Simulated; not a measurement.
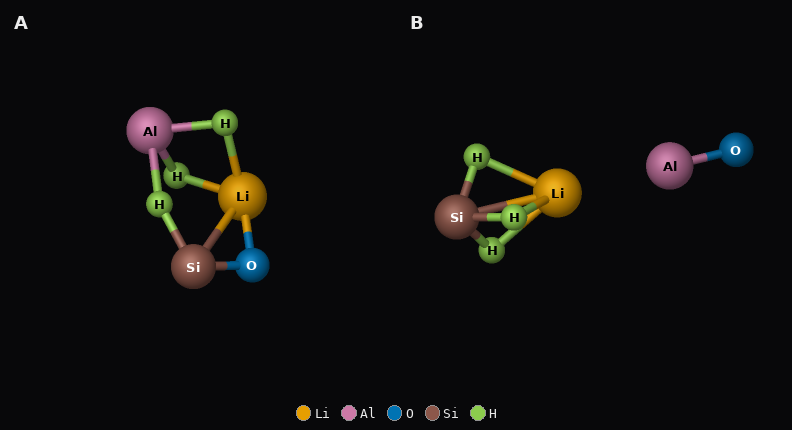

2 stationary structures of one formula. Charge −1, singlet. Geometries: PBE0-D4/def2-TZVPD. Electronic energies: RHF-CCSD(T) (frozen core)/def2-TZVPPD, without zero-point energy. No frequency run is at hand to confirm each as a minimum. Each is one conformer, not always the lowest.

Which is lowest in energy, and by how much?

Answer. B is lowest; A lies 18.9 kJ/mol above it (Cs).

Give E(B) − E(A) in kJ/mol at these levels too: RHF-CCSD(T) (frozen core)/def2-TZVPPD; B3LYP-D4/def2-TZVPPD; ωB97M-V/def2-TZVPPD; PBE-D4/def2-TZVPPD; PBE0-D4/def2-TZVPPD; PBE0-D4/def2-TZVPD; r2SCAN-D4/def2-TZVPPD.

```
                                level  E(B) − E(A) (kJ/mol)
RHF-CCSD(T) (frozen core)/def2-TZVPPD                 −18.9
                 B3LYP-D4/def2-TZVPPD                  −2.4
                  ωB97M-V/def2-TZVPPD                  −1.7
                   PBE-D4/def2-TZVPPD                  −8.8
                  PBE0-D4/def2-TZVPPD                  −3.3
                   PBE0-D4/def2-TZVPD                  −2.6
                r2SCAN-D4/def2-TZVPPD                  −8.4
```

Time and hardware: 14 timed runs behind this (inputs of 7 atoms) took 4.6 s to 3.6 min of wall time each (median 8.8 s), on 2 threads of Intel Xeon Platinum 8259CL. Of these: PBE-D4/def2-TZVPPD (2 runs), 4.6 to 7 s each; PBE0-D4/def2-TZVPD relaxation, 3.6 min. The times give a sense of scale, and aren't a controlled comparison. The hosts were shared, and the program was a development build.
